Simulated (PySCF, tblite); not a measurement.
# C₅H₈: changes of charge, electronic excitations, EPR parameters

Wanted: changes of charge, electronic excitations, EPR parameters for C₅H₈ (`CC#CCC`).

Programs: tblite 0.8.0 and PySCF 2.14.0, with routines of our own; each step states its level. All values are computed. Atoms count from 0.

## 1. The system as given

13 atoms, charge 0, multiplicity 1; geometry from: start built from the parent or by distance geometry.

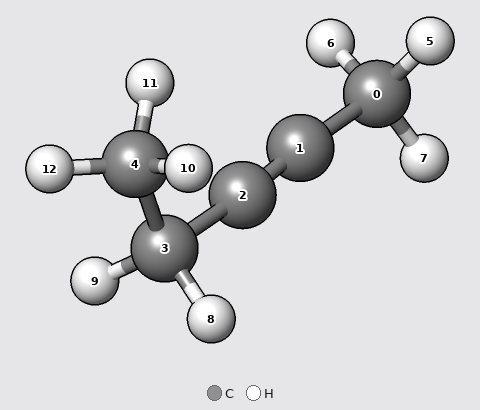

The starting geometry (carbon grey, hydrogen white).

## 2. Relaxing the molecule with GFN2-xTB

The job: settings as JSON, then the geometry in Å.

```
{"job": {"kind": "relax", "xc": "GFN2-xTB", "basis": "xTB"}, "charge": 0, "multiplicity": 1}
C      2.669400     0.465900     0.299600
C      1.266800     0.000100     0.102000
C      0.169500    -0.424400    -0.027200
C     -1.241600    -0.880600    -0.239100
C     -2.126200     0.280100     0.099700
H      2.663100     1.104600     1.189300
H      3.006300     1.059300    -0.579800
H      3.281700    -0.416900     0.467100
H     -1.364600    -1.744800     0.456700
H     -1.349700    -1.249400    -1.262800
H     -2.459200     0.256400     1.144300
H     -1.505000     1.194800    -0.022800
H     -3.019300     0.356000    -0.541000
```

On the command line:

```sh
> OMP_NUM_THREADS=1 python redox_run.py task.json out
```

The driver reads the jobs from task.json and runs them one after another.

What it wrote:

```text
step      E/eV     max force
  0    -400.31394    2.761
  1    -400.23099    6.507
  2    -400.44371    0.504
  3    -400.46071    0.374
  4    -400.47810    0.365
  5    -400.48395    0.219
  6    -400.49040    0.180
  7    -400.49543    0.215
  8    -400.49893    0.193
  9    -400.50116    0.125
 10    -400.50330    0.127
 11    -400.50549    0.143
 12    -400.50757    0.138
 13    -400.50949    0.114
 14    -400.51169    0.127
 15    -400.51478    0.174
 16    -400.51881    0.233
 17    -400.52253    0.208
 18    -400.52509    0.120
 19    -400.52699    0.149
 20    -400.52854    0.121
 21    -400.53046    0.125
 22    -400.53288    0.139
 23    -400.53560    0.143
 24    -400.53852    0.139
 25    -400.54153    0.122
 26    -400.54484    0.141
 27    -400.54872    0.166
 28    -400.55267    0.160
 29    -400.55634    0.127
 30    -400.55791    0.181
 31    -400.55812    0.132
 32    -400.56032    0.083
 33    -400.56126    0.071
 34    -400.56325    0.090
 35    -400.56464    0.084
 36    -400.56566    0.071
 37    -400.56645    0.077
 38    -400.56771    0.079
 39    -400.56937    0.102
 40    -400.57114    0.121
 41    -400.57259    0.112
 42    -400.57389    0.099
 43    -400.57505    0.107
 44    -400.57611    0.126
 45    -400.57745    0.108
 46    -400.57860    0.073
 47    -400.57916    0.045
 48    -400.57945    0.042
 49    -400.57968    0.036
 50    -400.57984    0.024
 51    -400.57994    0.020
 52    -400.57999    0.018
 53    -400.58003    0.017
 54    -400.58008    0.018
 55    -400.58017    0.019
 56    -400.58025    0.017
 57    -400.58030    0.014
 58    -400.58034    0.015
 59    -400.58037    0.013
 60    -400.58040    0.014
 61    -400.58043    0.015
 62    -400.58046    0.015
 63    -400.58049    0.020
 64    -400.58056    0.026
 65    -400.58066    0.026
 66    -400.58077    0.018
 67    -400.58083    0.016
 68    -400.58085    0.014
 69    -400.58087    0.011
 70    -400.58089    0.009
```

Hardware: 1 thread of Arm Neoverse V1, shared host.

Relaxation path: (not every step is listed) (the energy doesn't fall at every step)

| step | energy from step 0 (eV) | largest force (eV/Å) |
| --- | --- | --- |
| 0 | 0.0000 | 2.7606 |
| 1 | 0.0829 | 6.5073 |
| 2 | -0.1298 | 0.5041 |
| 3 | -0.1468 | 0.3740 |
| 4 | -0.1642 | 0.3655 |
| 5 | -0.1700 | 0.2194 |
| 6 | -0.1765 | 0.1799 |
| 7 | -0.1815 | 0.2146 |
| 8 | -0.1850 | 0.1927 |
| 13 | -0.1956 | 0.1137 |
| 18 | -0.2111 | 0.1197 |
| 23 | -0.2217 | 0.1430 |
| 28 | -0.2387 | 0.1601 |
| 33 | -0.2473 | 0.0711 |
| 38 | -0.2538 | 0.0787 |
| 43 | -0.2611 | 0.1069 |
| 48 | -0.2655 | 0.0423 |
| 53 | -0.2661 | 0.0172 |
| 58 | -0.2664 | 0.0145 |
| 63 | -0.2665 | 0.0203 |
| 65 | -0.2667 | 0.0263 |
| 66 | -0.2668 | 0.0185 |
| 67 | -0.2669 | 0.0164 |
| 68 | -0.2669 | 0.0142 |
| 69 | -0.2669 | 0.0115 |
| 70 | -0.2670 | 0.0094 |

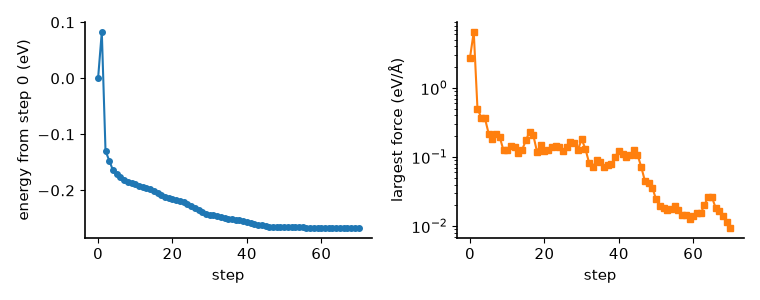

Energy and largest force along the relaxation.

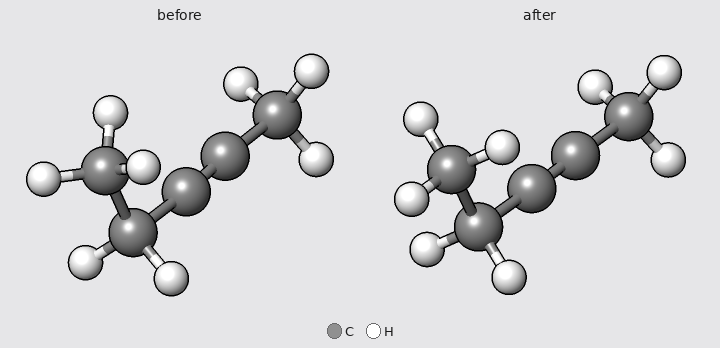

The geometry before (left) and after (right).

Distances of close pairs at the start and the end, largest changes first:

| bond | before (Å) | after (Å) | change (Å) |
| --- | --- | --- | --- |
| C2–C3 | 1.498 | 1.451 | -0.047 |
| C0–C1 | 1.491 | 1.448 | -0.043 |
| C3–C4 | 1.498 | 1.529 | +0.031 |
| C4–H11 | 1.112 | 1.088 | -0.025 |
| C0–H6 | 1.113 | 1.090 | -0.023 |
| C3–H8 | 1.116 | 1.094 | -0.022 |
| C1–C2 | 1.184 | 1.198 | +0.015 |
| C4–H12 | 1.102 | 1.088 | -0.014 |

The end geometry stands in the next job.

## 3. Harmonic vibrations with GFN2-xTB

The job: settings as JSON, then the geometry in Å.

```
{"job": {"kind": "ir", "xc": "GFN2-xTB", "basis": "xTB"}, "charge": 0, "multiplicity": 1}
C      2.675678     0.412121     0.371099
C      1.313621    -0.015695     0.128878
C      0.190772    -0.383388    -0.070444
C     -1.180008    -0.800025    -0.303133
C     -2.170236     0.288959     0.110767
H      2.714824     1.050479     1.253855
H      3.052338     0.971489    -0.485258
H      3.315887    -0.454918     0.534681
H     -1.374581    -1.712799     0.268229
H     -1.304087    -1.032383    -1.365330
H     -2.061252     0.516049     1.168952
H     -1.990556     1.200885    -0.454561
H     -3.191176    -0.039800    -0.071784
```

What it wrote:

```text
mode    cm-1     km/mol
  1     -10.6      0.01
  2     131.3      1.39
  3     169.8      1.54
  4     247.3      2.12
  5     273.1      1.13
  6     310.6      0.01
  7     449.4      0.66
  8     747.7      0.32
  9     810.5      8.12
 10    1010.0     10.11
 11    1022.4      7.69
 12    1026.2      8.36
 13    1082.6      2.80
 14    1085.5      0.99
 15    1207.5     28.08
 16    1233.6      1.06
 17    1327.0      0.08
 18    1392.7      1.25
 19    1409.0      0.47
 20    1459.5      0.26
 21    1461.4      4.20
 22    1461.9      4.30
 23    1496.9      2.07
 24    1505.0      2.70
 25    2422.7      1.11
 26    2936.9     37.91
 27    2953.5     43.54
 28    2997.6     30.31
 29    2997.9     30.28
 30    3006.8     34.75
 31    3030.5     53.71
 32    3035.6     45.71
 33    3041.2     26.06
ZPE 291.617  H(298)-E 312.643  G(298)-E 211.332 kJ/mol  S 339.80 J/(mol K)
```

Hardware: 1 thread of Arm Neoverse V1, shared host.

Which atoms move in the most intense modes:

| cm⁻¹ | km/mol | atoms |
| --- | --- | --- |
| 1208 | 28.1 | C2 22 %, C1 21 %, H9 14 %, H8 14 % |
| 2937 | 37.9 | H9 47 %, H8 43 % |
| 2954 | 43.5 | H8 50 %, H9 46 % |
| 2998 | 30.3 | H7 64 %, H5 15 %, H6 13 % |
| 2998 | 30.3 | H5 46 %, H6 45 % |
| 3007 | 34.8 | H6 36 %, H5 32 %, H7 29 % |
| 3030 | 53.7 | H12 89 % |
| 3036 | 45.7 | H11 57 %, H10 34 % |

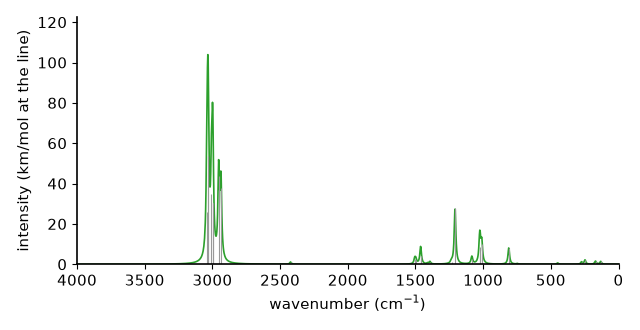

The infrared spectrum from these modes, unscaled. Lines are broadened to a width of 14 cm⁻¹ (Lorentzian).

## 4. Relaxing the molecule at PBE0-D3(BJ)/def2-SVP

Settings changed since step 3:

```diff
@@ -1,2 +1,2 @@
-{"job": {"kind": "ir", "xc": "GFN2-xTB", "basis": "xTB"}, "charge": 0, "multiplicity": 1}
+{"job": {"xc": "PBE0", "basis": "def2-SVP", "d3": "d3bj", "grid": 1, "kind": "geom"}, "charge": 0, "multiplicity": 1}
 C      2.675678     0.412121     0.371099
```

What it wrote:

```text
step   0  E = -194.90983962  max force = 0.022346
step   1  E = -194.91144458  max force = 0.002233
step   2  E = -194.91146424  max force = 0.000194
step   3  E = -194.91146569  max force = 0.000098
optimisation converged
```

It took 14 s on 1 thread of Arm Neoverse V1, shared host; peak memory 0.44 GiB.

Along the way:

| step | energy from step 0 (eV) | largest force component (eV/Å) |
| --- | --- | --- |
| 0 | 0.0000 | 1.1491 |
| 1 | -0.0437 | 0.1148 |
| 2 | -0.0442 | 0.0100 |
| 3 | -0.0442 | 0.0050 |

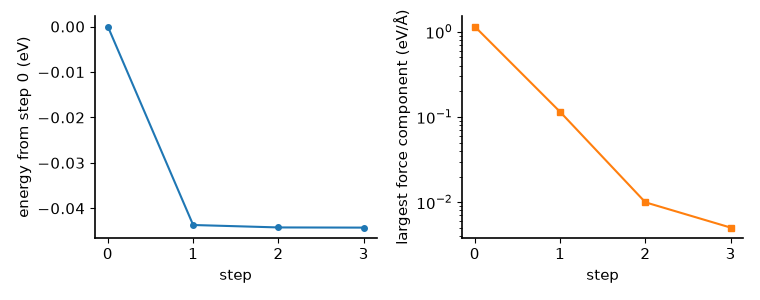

Energy and force, step by step.

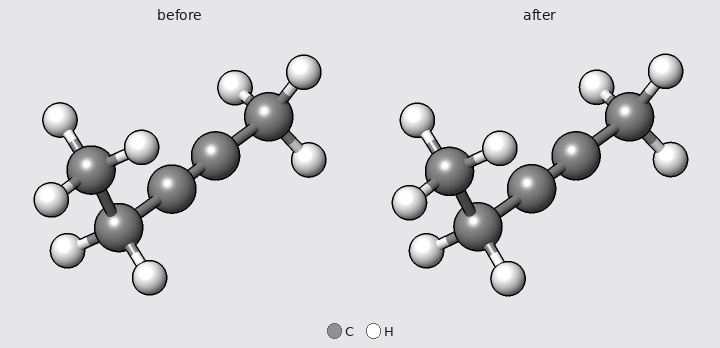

The geometry before (left) and after (right).

Close pairs (by a distance rule), those that changed most:

| bond | before (Å) | after (Å) | change (Å) |
| --- | --- | --- | --- |
| C1–C2 | 1.198 | 1.213 | +0.014 |
| C4–H12 | 1.088 | 1.100 | +0.012 |
| C4–H10 | 1.088 | 1.100 | +0.012 |
| C4–H11 | 1.088 | 1.100 | +0.012 |
| C0–H6 | 1.090 | 1.101 | +0.011 |
| C0–H5 | 1.090 | 1.101 | +0.011 |
| C0–H7 | 1.090 | 1.101 | +0.011 |
| C3–H8 | 1.094 | 1.104 | +0.010 |

The end geometry stands in the next job.

| at the end point | value |
| --- | --- |
| point group (found at 0.08 Å tolerance) | C1 |
| rotational constants (GHz, main isotopes) | 20.633, 2.068, 1.948 |
| dipole moment (D) | 0.09 |

## 5. Harmonic vibrations (C5H8): PBE0-D3(BJ)/def2-SVP

The job: settings as JSON, then the geometry in Å.

```
{"job": {"xc": "PBE0", "basis": "def2-SVP", "d3": "d3bj", "grid": 2, "kind": "hessian"}, "charge": 0, "multiplicity": 1}
C      2.707312     0.411260     0.373165
C      1.336973    -0.013530     0.132498
C      0.196815    -0.373337    -0.070240
C     -1.185671    -0.780306    -0.301750
C     -2.208195     0.276919     0.110887
H      2.773939     1.060994     1.260106
H      3.108359     0.975017    -0.483932
H      3.369071    -0.452707     0.543056
H     -1.379150    -1.719721     0.244811
H     -1.313720    -1.026557    -1.370172
H     -2.120398     0.512330     1.181775
H     -2.056121     1.210752    -0.450192
H     -3.232515    -0.076393    -0.080754
```

What it wrote:

```text
coarse grid: 10392 points
cycle   1  E = -194.8472448452  dE =  3.496e-01  |g| = 3.379e-01  |ddm| = 3.686e+00
cycle   2  E = -194.8551753138  dE = -7.930e-03  |g| = 2.983e-01  |ddm| = 7.361e-01
cycle   3  E = -194.8803158704  dE = -2.514e-02  |g| = 3.879e-02  |ddm| = 3.563e-01
cycle   4  E = -194.8803578212  dE = -4.195e-05  |g| = 3.653e-02  |ddm| = 6.199e-02
cycle   5  E = -194.8806863107  dE = -3.285e-04  |g| = 7.020e-03  |ddm| = 3.542e-02
cycle   6  E = -194.8806976733  dE = -1.136e-05  |g| = 1.792e-03  |ddm| = 7.982e-03
cycle   7  E = -194.8806985326  dE = -8.592e-07  |g| = 1.474e-04  |ddm| = 2.112e-03
final grid: 99016 points
cycle   8  E = -194.9114707938  dE = -1.964e-05  |g| = 6.364e-03  |ddm| = 2.539e-02
cycle   9  E = -194.9114698422  dE =  9.517e-07  |g| = 6.733e-03  |ddm| = 1.233e-02
cycle  10  E = -194.9114817271  dE = -1.188e-05  |g| = 5.394e-04  |ddm| = 6.428e-03
cycle  11  E = -194.9114817906  dE = -6.353e-08  |g| = 2.481e-04  |ddm| = 6.898e-04
cycle  12  E = -194.9114818047  dE = -1.412e-08  |g| = 7.594e-05  |ddm| = 2.649e-04
cycle  13  E = -194.9114818062  dE = -1.488e-09  |g| = 8.253e-06  |ddm| = 7.794e-05
cycle  14  E = -194.9114818062  dE = -1.700e-11  |g| = 1.191e-06  |ddm| = 1.342e-05
converged SCF energy = -194.9114818062

mode    cm-1
  1     -19.6
  2     130.8
  3     174.8
  4     270.7
  5     314.7
  6     416.0
  7     523.4
  8     725.3
  9     783.0
 10     983.6
 11    1031.1
 12    1032.1
 13    1088.8
 14    1089.7
 15    1186.1
 16    1272.5
 17    1351.1
 18    1391.6
 19    1395.5
 20    1444.9
 21    1445.6
 22    1446.1
 23    1465.3
 24    1477.3
 25    2388.8
 26    3048.7
 27    3050.6
 28    3062.6
 29    3094.6
 30    3139.6
 31    3139.9
 32    3161.1
 33    3165.1
ZPE 297.335  H(298)-E 317.667  G(298)-E 218.365 kJ/mol  S 333.06 J/(mol K)
```

It took 2.8 min on 1 thread of Arm Neoverse V1, shared host; peak memory 1.6 GiB.

Zero-point energy 297.33 kJ/mol (xTB gave 291.62). The log holds an imaginary mode, so this geometry is no minimum and the value is not that of one.

## 6. Single point (C₅H₈): wB97X-D3(BJ)/ma-def2-TZVP

Geometry: PBE0-D3(BJ)/def2-SVP.

Settings changed since step 5:

```diff
@@ -1,2 +1,2 @@
-{"job": {"xc": "PBE0", "basis": "def2-SVP", "d3": "d3bj", "grid": 2, "kind": "hessian"}, "charge": 0, "multiplicity": 1}
+{"job": {"kind": "sp", "xc": "wB97X", "basis": "ma-def2-TZVP", "d3": "d3bj", "grid": 2}, "charge": 0, "multiplicity": 1}
 C      2.707312     0.411260     0.373165
```

What it wrote:

```text
coarse grid: 10392 points
cycle   1  E = -195.4572182438  dE =  5.852e-01  |g| = 2.760e-01  |ddm| = 3.673e+00
cycle   2  E = -195.4750577730  dE = -1.784e-02  |g| = 1.408e-01  |ddm| = 1.575e+00
cycle   3  E = -195.4796711786  dE = -4.613e-03  |g| = 3.317e-02  |ddm| = 3.268e-01
cycle   4  E = -195.4799716219  dE = -3.004e-04  |g| = 9.240e-03  |ddm| = 1.265e-01
cycle   5  E = -195.4799880690  dE = -1.645e-05  |g| = 4.817e-03  |ddm| = 2.641e-02
cycle   6  E = -195.4799934445  dE = -5.375e-06  |g| = 1.170e-03  |ddm| = 7.424e-03
final grid: 99016 points
cycle   7  E = -195.4642514985  dE = -3.869e-05  |g| = 2.548e-03  |ddm| = 2.248e-01
cycle   8  E = -195.4642520388  dE = -5.403e-07  |g| = 2.066e-03  |ddm| = 1.400e-02
cycle   9  E = -195.4642529268  dE = -8.881e-07  |g| = 5.514e-04  |ddm| = 3.177e-03
cycle  10  E = -195.4642529874  dE = -6.057e-08  |g| = 2.236e-04  |ddm| = 1.027e-03
cycle  11  E = -195.4642529996  dE = -1.216e-08  |g| = 1.954e-05  |ddm| = 4.417e-04
cycle  12  E = -195.4642529998  dE = -1.900e-10  |g| = 7.877e-06  |ddm| = 1.686e-04
converged SCF energy = -195.4642529998
```

Run time: 10 s. Hardware: 1 thread of Arm Neoverse V1, shared host; peak memory 0.76 GiB.

## 7. Single point (C₅H₈+ (doublet)): wB97X-D3(BJ)/ma-def2-TZVP

Geometry: PBE0-D3(BJ)/def2-SVP, that of another charge or spin state.

Settings changed since step 6:

```diff
@@ -1,2 +1,2 @@
-{"job": {"kind": "sp", "xc": "wB97X", "basis": "ma-def2-TZVP", "d3": "d3bj", "grid": 2}, "charge": 0, "multiplicity": 1}
+{"job": {"kind": "sp", "xc": "wB97X", "basis": "ma-def2-TZVP", "d3": "d3bj", "grid": 2}, "charge": 1, "multiplicity": 2}
 C      2.707312     0.411260     0.373165
```

What it wrote:

```text
final grid: 99016 points
cycle   1  E = -195.1186842428  dE = -3.357e-10  |g| = 6.992e-06  |ddm| = 5.126e-05
converged SCF energy = -195.1186842428
```

Wall time 43 s (1 thread of Arm Neoverse V1, shared host); peak memory 0.82 GiB.

(Continued in part 2 of 3.)
